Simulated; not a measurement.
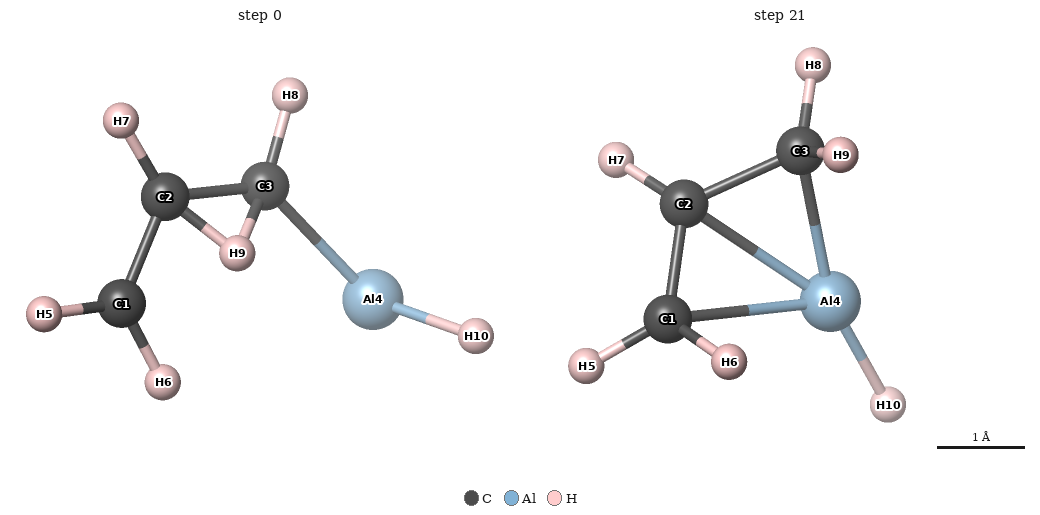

The structure of C3H6Al (charge +1) before (left) and after (right) a relaxation, at one scale.

Style: ball-and-stick. Shown at a tilt.



Computed with an electronic-structure code, RKS PBE-D4/def2-SVP. Set-up: force threshold 0.03 eV/Å; at most 250 steps.

What changed between the two?

Answer. H10 moves most after the best rigid fit: 1.78 Å. By element the largest moves are H 1.78 Å, Al 1.01 Å, C 0.79 Å. Some distances before and after: C1–H9 1.496 → 2.861 Å, C1–Al4 3.507 → 2.182 Å, C2–H9 1.060 → 2.196 Å, C2–Al4 3.157 → 2.167 Å. New bonds form: C1–Al4 (3.51 → 2.18 Å). Bonds break: C2–H9 (1.06 → 2.20 Å). Bond angles that change, for instance: C2–C3–H9 48.4° → 114.8°, C2–C3–Al4 134.4° → 76.4°, C3–Al4–H10 112.4° → 163.6°. After 21 geometry steps the energy has fallen by 5.220 eV. The largest force component goes from 6.4 to 0.011 eV/Å. The run took of the order of 50 core-seconds on a shared host.

Hardware: 2 threads of Intel Xeon at 2.3 GHz. The machine was shared, and the program was a development build.
